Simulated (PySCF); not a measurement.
# NH3: NMR shifts at several levels of theory, part 2 of 2

PySCF 2.14.0. Atoms count from 0.

### Step 8. Shielding tensors: BP86/cc-pVTZ

What the job is given:

```
{"job": {"kind": "nmr", "xc": "BP86", "basis": "cc-pVTZ", "pop": false}, "charge": 0, "multiplicity": 1}
N      0.005567     0.002694     0.269341
H      0.924501    -0.196064    -0.106804
H     -0.630350    -0.700539    -0.086466
H     -0.289484     0.898682    -0.098925
```

Level: GIAO BP86/cc-pVTZ NMR shielding, non-relativistic, gas phase.

The log of the run:

```text
coarse grid: 2928 points
cycle   1  E = -56.5348324010  dE = -5.233e-02  |g| = 4.845e-01  |ddm| = 3.774e+00
cycle   2  E = -56.4287892181  dE =  1.060e-01  |g| = 8.519e-01  |ddm| = 1.684e+00
cycle   3  E = -56.5857707668  dE = -1.570e-01  |g| = 1.767e-02  |ddm| = 1.089e+00
cycle   4  E = -56.5858326690  dE = -6.190e-05  |g| = 5.596e-03  |ddm| = 3.081e-02
cycle   5  E = -56.5858389400  dE = -6.271e-06  |g| = 6.008e-04  |ddm| = 8.303e-03
final grid: 27112 points
cycle   6  E = -56.5825736874  dE = -2.137e-05  |g| = 4.944e-03  |ddm| = 3.258e-02
cycle   7  E = -56.5825643209  dE =  9.367e-06  |g| = 8.463e-03  |ddm| = 1.706e-02
cycle   8  E = -56.5825783339  dE = -1.401e-05  |g| = 3.076e-04  |ddm| = 1.099e-02
cycle   9  E = -56.5825783530  dE = -1.908e-08  |g| = 2.954e-05  |ddm| = 4.072e-04
cycle  10  E = -56.5825783532  dE = -2.004e-10  |g| = 1.944e-06  |ddm| = 4.928e-05
converged SCF energy = -56.5825783532

GIAO shielding tensors (ppm)
atom      isotropic    diamagn.    paramagn.     s11        s22        s33       span
  0 N      266.533     310.882     -44.349    228.495    285.544    285.561     57.065
  1 H       32.029      30.943       1.086     26.455     27.297     42.334     15.880
  2 H       32.025      30.941       1.084     26.453     27.294     42.329     15.877
  3 H       32.026      30.941       1.085     26.453     27.294     42.331     15.877
```

Run time: 0.8 s. Hardware: 1 thread, shared host.

Key values: δ N0 0.0, H1 -0.29 ppm (means over like atoms).

### Step 9. Shielding tensors: OPBE/cc-pVTZ

What the job is given:

```
{"job": {"kind": "nmr", "xc": "OPBE", "basis": "cc-pVTZ", "pop": false}, "charge": 0, "multiplicity": 1}
N      0.005567     0.002694     0.269341
H      0.924501    -0.196064    -0.106804
H     -0.630350    -0.700539    -0.086466
H     -0.289484     0.898682    -0.098925
```

Method: GIAO OPBE/cc-pVTZ NMR shielding, non-relativistic, gas phase.

The log of the run:

```text
coarse grid: 2928 points
cycle   1  E = -56.5184975101  dE = -6.473e-02  |g| = 4.552e-01  |ddm| = 3.553e+00
cycle   2  E = -56.4373094307  dE =  8.119e-02  |g| = 7.623e-01  |ddm| = 1.562e+00
cycle   3  E = -56.5646844314  dE = -1.274e-01  |g| = 1.612e-02  |ddm| = 9.730e-01
cycle   4  E = -56.5647261164  dE = -4.169e-05  |g| = 5.119e-03  |ddm| = 3.317e-02
cycle   5  E = -56.5647315202  dE = -5.404e-06  |g| = 5.077e-04  |ddm| = 7.048e-03
final grid: 27112 points
cycle   6  E = -56.5578086144  dE = -4.659e-05  |g| = 6.927e-03  |ddm| = 6.922e-02
cycle   7  E = -56.5577940474  dE =  1.457e-05  |g| = 1.089e-02  |ddm| = 2.267e-02
cycle   8  E = -56.5578179579  dE = -2.391e-05  |g| = 4.446e-04  |ddm| = 1.424e-02
cycle   9  E = -56.5578179976  dE = -3.968e-08  |g| = 4.463e-05  |ddm| = 5.808e-04
cycle  10  E = -56.5578179981  dE = -4.560e-10  |g| = 3.289e-06  |ddm| = 8.759e-05
converged SCF energy = -56.5578179981

GIAO shielding tensors (ppm)
atom      isotropic    diamagn.    paramagn.     s11        s22        s33       span
  0 N      269.655     311.743     -42.088    232.859    288.045    288.061     55.203
  1 H       31.998      30.974       1.024     26.325     27.173     42.496     16.170
  2 H       31.995      30.973       1.021     26.324     27.170     42.491     16.168
  3 H       31.996      30.973       1.023     26.324     27.171     42.493     16.168
```

Wall time 0.8 s (1 thread, shared host).

This run: δ N0 0.0, H1 -0.30 ppm (means over like atoms).

### Step 10. NMR shieldings: KT2/cc-pVTZ

What the job is given:

```
{"job": {"kind": "nmr", "xc": "KT2", "basis": "cc-pVTZ", "pop": false}, "charge": 0, "multiplicity": 1}
N      0.005567     0.002694     0.269341
H      0.924501    -0.196064    -0.106804
H     -0.630350    -0.700539    -0.086466
H     -0.289484     0.898682    -0.098925
```

Level: GIAO KT2/cc-pVTZ NMR shielding, non-relativistic, gas phase.

The log of the run:

```text
coarse grid: 2928 points
cycle   1  E = -57.3890800180  dE = -5.639e-02  |g| = 4.762e-01  |ddm| = 3.805e+00
cycle   2  E = -57.2982132165  dE =  9.087e-02  |g| = 7.948e-01  |ddm| = 1.629e+00
cycle   3  E = -57.4390153169  dE = -1.408e-01  |g| = 1.470e-02  |ddm| = 1.033e+00
cycle   4  E = -57.4390622175  dE = -4.690e-05  |g| = 4.735e-03  |ddm| = 2.857e-02
cycle   5  E = -57.4390667842  dE = -4.567e-06  |g| = 6.030e-04  |ddm| = 6.724e-03
final grid: 27112 points
cycle   6  E = -57.4351104995  dE = -6.617e-05  |g| = 7.246e-03  |ddm| = 8.276e-02
cycle   7  E = -57.4350942157  dE =  1.628e-05  |g| = 1.123e-02  |ddm| = 2.343e-02
cycle   8  E = -57.4351199409  dE = -2.573e-05  |g| = 5.725e-04  |ddm| = 1.526e-02
cycle   9  E = -57.4351200107  dE = -6.980e-08  |g| = 7.985e-05  |ddm| = 7.659e-04
cycle  10  E = -57.4351200121  dE = -1.420e-09  |g| = 9.421e-06  |ddm| = 1.222e-04
cycle  11  E = -57.4351200122  dE = -2.169e-11  |g| = 5.865e-07  |ddm| = 1.435e-05
converged SCF energy = -57.4351200122

GIAO shielding tensors (ppm)
atom      isotropic    diamagn.    paramagn.     s11        s22        s33       span
  0 N      270.279     314.680     -44.400    234.164    288.329    288.346     54.182
  1 H       32.045      30.879       1.166     26.457     27.301     42.376     15.919
  2 H       32.041      30.876       1.165     26.455     27.298     42.371     15.916
  3 H       32.042      30.876       1.166     26.456     27.298     42.373     15.917
```

It took 0.9 s on 1 thread, shared host.

In short: δ N0 0.0, H1 -0.33 ppm (means over like atoms).

### Step 11. NMR shieldings: KT3/cc-pVTZ

What the job is given:

```
{"job": {"kind": "nmr", "xc": "KT3", "basis": "cc-pVTZ", "pop": false}, "charge": 0, "multiplicity": 1}
N      0.005567     0.002694     0.269341
H      0.924501    -0.196064    -0.106804
H     -0.630350    -0.700539    -0.086466
H     -0.289484     0.898682    -0.098925
```

Level: GIAO KT3/cc-pVTZ NMR shielding, non-relativistic, gas phase.

The log of the run:

```text
coarse grid: 2928 points
cycle   1  E = -57.3415456259  dE = -5.698e-02  |g| = 4.879e-01  |ddm| = 3.804e+00
cycle   2  E = -57.2444194770  dE =  9.713e-02  |g| = 8.139e-01  |ddm| = 1.710e+00
cycle   3  E = -57.3940401948  dE = -1.496e-01  |g| = 1.502e-02  |ddm| = 1.082e+00
cycle   4  E = -57.3940848030  dE = -4.461e-05  |g| = 4.655e-03  |ddm| = 3.464e-02
cycle   5  E = -57.3940893584  dE = -4.555e-06  |g| = 4.408e-04  |ddm| = 6.320e-03
final grid: 27112 points
cycle   6  E = -57.3892095455  dE = -7.058e-05  |g| = 2.711e-03  |ddm| = 8.265e-02
cycle   7  E = -57.3892087169  dE =  8.286e-07  |g| = 3.103e-03  |ddm| = 6.888e-03
cycle   8  E = -57.3892105827  dE = -1.866e-06  |g| = 7.136e-04  |ddm| = 4.906e-03
cycle   9  E = -57.3892106900  dE = -1.073e-07  |g| = 6.909e-05  |ddm| = 9.793e-04
cycle  10  E = -57.3892106911  dE = -1.065e-09  |g| = 6.628e-06  |ddm| = 1.100e-04
cycle  11  E = -57.3892106911  dE = -1.141e-11  |g| = 5.064e-07  |ddm| = 1.046e-05
converged SCF energy = -57.3892106911

GIAO shielding tensors (ppm)
atom      isotropic    diamagn.    paramagn.     s11        s22        s33       span
  0 N      268.910     315.073     -46.163    232.182    287.265    287.283     55.101
  1 H       32.131      30.968       1.163     26.568     27.454     42.370     15.802
  2 H       32.128      30.966       1.162     26.567     27.451     42.366     15.799
  3 H       32.128      30.966       1.162     26.567     27.451     42.367     15.800
```

Wall time 0.9 s (1 thread, shared host).

This run: δ N0 0.0, H1 -0.25 ppm (means over like atoms).

### Step 12. NMR shieldings: B97-D/cc-pVTZ

What the job is given:

```
{"job": {"kind": "nmr", "xc": "B97-D", "basis": "cc-pVTZ", "pop": false}, "charge": 0, "multiplicity": 1}
N      0.005567     0.002694     0.269341
H      0.924501    -0.196064    -0.106804
H     -0.630350    -0.700539    -0.086466
H     -0.289484     0.898682    -0.098925
```

With the program's defaults for keys left out, this is: GIAO B97-D/cc-pVTZ NMR shielding, non-relativistic, gas phase.

The log of the run:

```text
coarse grid: 2928 points
cycle   1  E = -56.5036487231  dE = -5.498e-02  |g| = 4.758e-01  |ddm| = 3.789e+00
cycle   2  E = -56.4074839974  dE =  9.616e-02  |g| = 8.202e-01  |ddm| = 1.659e+00
cycle   3  E = -56.5535447664  dE = -1.461e-01  |g| = 1.693e-02  |ddm| = 1.056e+00
cycle   4  E = -56.5535962101  dE = -5.144e-05  |g| = 5.561e-03  |ddm| = 3.187e-02
cycle   5  E = -56.5536024562  dE = -6.246e-06  |g| = 6.486e-04  |ddm| = 8.551e-03
final grid: 27112 points
cycle   6  E = -56.5482854578  dE = -2.656e-05  |g| = 4.826e-03  |ddm| = 4.586e-02
cycle   7  E = -56.5482776241  dE =  7.834e-06  |g| = 7.821e-03  |ddm| = 1.612e-02
cycle   8  E = -56.5482897525  dE = -1.213e-05  |g| = 3.340e-04  |ddm| = 1.041e-02
cycle   9  E = -56.5482897748  dE = -2.232e-08  |g| = 4.566e-05  |ddm| = 4.436e-04
cycle  10  E = -56.5482897753  dE = -4.701e-10  |g| = 5.517e-06  |ddm| = 6.959e-05
converged SCF energy = -56.5482897753

GIAO shielding tensors (ppm)
atom      isotropic    diamagn.    paramagn.     s11        s22        s33       span
  0 N      264.953     310.223     -45.270    227.185    283.829    283.845     56.660
  1 H       32.089      30.932       1.157     26.545     27.439     42.282     15.737
  2 H       32.085      30.930       1.155     26.543     27.436     42.278     15.734
  3 H       32.086      30.930       1.156     26.544     27.436     42.279     15.735
```

It took 0.8 s on 1 thread, shared host.

In short: δ N0 0.0, H1 -0.19 ppm (means over like atoms).

### Step 13. Shielding tensors: B3LYP/cc-pVTZ

What the job is given:

```
{"job": {"kind": "nmr", "xc": "B3LYP", "basis": "cc-pVTZ", "pop": false}, "charge": 0, "multiplicity": 1}
N      0.005567     0.002694     0.269341
H      0.924501    -0.196064    -0.106804
H     -0.630350    -0.700539    -0.086466
H     -0.289484     0.898682    -0.098925
```

Method: GIAO B3LYP/cc-pVTZ NMR shielding, non-relativistic, gas phase.

The log of the run:

```text
coarse grid: 2928 points
cycle   1  E = -56.5485346655  dE = -7.757e-02  |g| = 4.187e-01  |ddm| = 3.698e+00
cycle   2  E = -56.5118571107  dE =  3.668e-02  |g| = 5.987e-01  |ddm| = 1.286e+00
cycle   3  E = -56.5864360402  dE = -7.458e-02  |g| = 1.649e-02  |ddm| = 7.794e-01
cycle   4  E = -56.5864890902  dE = -5.305e-05  |g| = 3.712e-03  |ddm| = 2.635e-02
cycle   5  E = -56.5864916885  dE = -2.598e-06  |g| = 2.716e-04  |ddm| = 4.602e-03
final grid: 27112 points
cycle   6  E = -56.5846875254  dE = -1.274e-05  |g| = 4.519e-03  |ddm| = 2.129e-02
cycle   7  E = -56.5846835473  dE =  3.978e-06  |g| = 6.394e-03  |ddm| = 1.428e-02
cycle   8  E = -56.5846914499  dE = -7.903e-06  |g| = 1.178e-04  |ddm| = 8.376e-03
cycle   9  E = -56.5846914526  dE = -2.701e-09  |g| = 2.786e-05  |ddm| = 1.651e-04
cycle  10  E = -56.5846914528  dE = -1.772e-10  |g| = 2.064e-06  |ddm| = 4.294e-05
converged SCF energy = -56.5846914528

GIAO shielding tensors (ppm)
atom      isotropic    diamagn.    paramagn.     s11        s22        s33       span
  0 N      266.270     310.481     -44.211    228.272    285.260    285.278     57.006
  1 H       31.967      30.833       1.134     26.345     27.179     42.378     16.033
  2 H       31.964      30.832       1.133     26.343     27.176     42.373     16.030
  3 H       31.965      30.831       1.133     26.344     27.176     42.375     16.031
```

Run time: 0.7 s. Hardware: 1 thread, shared host.

Key values: δ N0 0.0, H1 -0.06 ppm (means over like atoms).

### Step 14. Comparing the runs: NMR shifts

Isotropic shieldings (ppm), means over like atoms, with basis size and wall time:

| run | H1 | N0 | functions | time |
| --- | --- | --- | --- | --- |
| X3LYP/cc-pVDZ | 32.11 | 274.0 | 29 | 0.3 s |
| PW91/cc-pVDZ | 32.16 | 273.5 | 29 | 0.4 s |
| HF/cc-pVTZ | 31.72 | 267.6 | 72 | 0.2 s |
| LDA/cc-pVTZ | 31.64 | 272.5 | 72 | 0.5 s |
| PBE/cc-pVTZ | 32.00 | 268.5 | 72 | 0.8 s |
| BLYP/cc-pVTZ | 32.12 | 265.7 | 72 | 0.8 s |
| BP86/cc-pVTZ | 32.03 | 266.5 | 72 | 0.8 s |
| OPBE/cc-pVTZ | 32.00 | 269.7 | 72 | 0.8 s |
| KT2/cc-pVTZ | 32.04 | 270.3 | 72 | 0.9 s |
| KT3/cc-pVTZ | 32.13 | 268.9 | 72 | 0.9 s |
| B97-D/cc-pVTZ | 32.09 | 265.0 | 72 | 0.8 s |
| B3LYP/cc-pVTZ | 31.97 | 266.3 | 72 | 0.7 s |

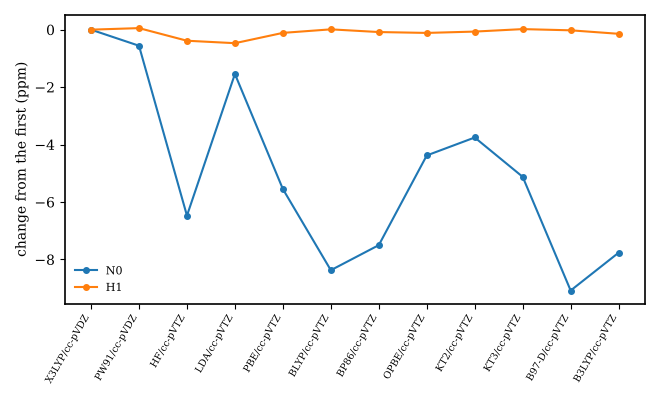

How the tabulated atoms move from run to run.

### Step 15. Results

The summary covers parts 1 to 2.

| quantity | value |
| --- | --- |
| ¹H shifts against TMS (X3LYP/cc-pVDZ, means over atoms taken as alike) | -0.29 ppm |
| shieldings of N (X3LYP/cc-pVDZ) | N0 274.0 ppm |
| range of the shielding of N0 | 265.0 to 274.0 ppm |

In words: Single values in the summary come from the first run of each kind that ended normally (X3LYP/cc-pVDZ), which need not be the best level. At X3LYP/cc-pVDZ: The largest span, 52 ppm, is at N0, where the paramagnetic term is -33 ppm. Across the 12 runs the shielding of N0 moves most, between 265.0 (B97-D/cc-pVTZ) and 274.0 ppm (X3LYP/cc-pVDZ).
